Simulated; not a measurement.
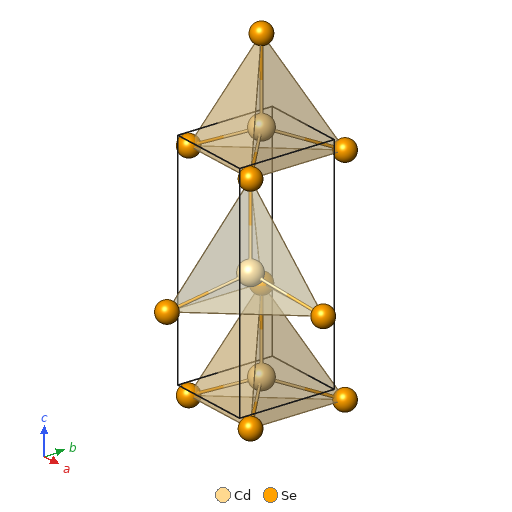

System: CdSe, space group P6_3mc (No. 186) (cell built by us, not taken from a database). The picture shows the cell.

Input of the run:
```
crystal:
  lattice:
    - [4.2105019554, 0.0, 0.0]
    - [-2.1052509777, 3.6464016561, 0.0]
    - [0.0, 0.0, 6.864346603]
  atoms:
    - { symbol: Cd, position: [0.3333333333, 0.6666666667, -0.0003697141] }
    - { symbol: Cd, position: [0.6666666667, 0.3333333333, 0.4996302859] }
    - { symbol: Se, position: [0.3333333333, 0.6666666667, 0.3753697141] }
    - { symbol: Se, position: [0.6666666667, 0.3333333333, 0.8753697141] }
kpoints:
  mp_grid: { grid: [6, 6, 4] }
hamiltonian:
  xc: r2scan
scf:
  occupations: { method: fixed }
dielectric: {}
```

Run as:
```bash
dft run input.yaml --threads 2 --pin off --max-ram 20275MiB --backend cpu --events-out ev --progress --plain --runs-dir out
```

Computed with an electronic-structure code: Born effective charges by linear response at the zone centre, in units of the proton charge, Cartesian axes of the given cell; DFT, r2SCAN, plane waves, PAW. Level: r2SCAN, no spin polarisation.

- periodic directions: 3
- potentials: PAW
- wave cutoff: 500 eV
- k mesh: 6×6×4

Describe the result: the mean Born effective charge of each atom. The cases: Cd 1; Cd 2; Se 1; Se 2.

All are equal in size, 2.11 e, and the charges add up to 0.00 e. The diagonal components of each atom differ by at most 0.09 e.

| atom | mean Born effective charge (e) | Born charge xx (e) | Born charge zz (e) |
| --- | --- | --- | --- |
| Cd 1 | 2.11 | 2.076 | 2.171 |
| Cd 2 | 2.11 | 2.076 | 2.171 |
| Se 1 | −2.11 | −2.076 | −2.171 |
| Se 2 | −2.11 | −2.076 | −2.171 |

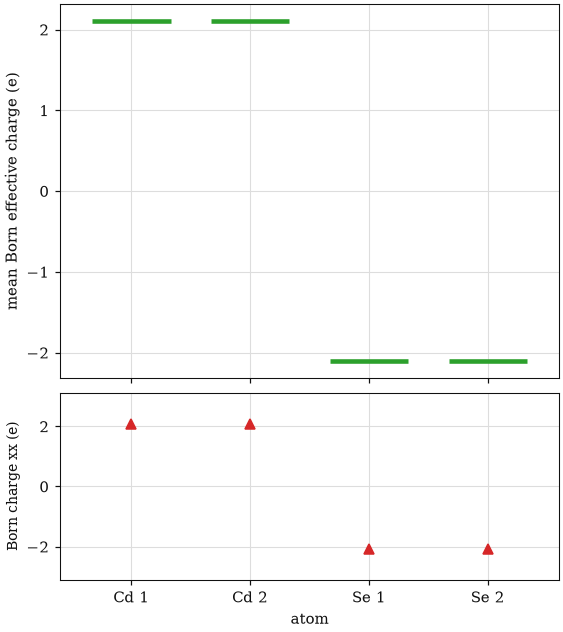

Timing: the run behind this (4 atoms in its input) took 5.7 min (wall time) on 2 threads of AMD EPYC 7R13 (Zen 3), with a peak memory of 3.3 GiB. The host was shared, and the program was a development build.
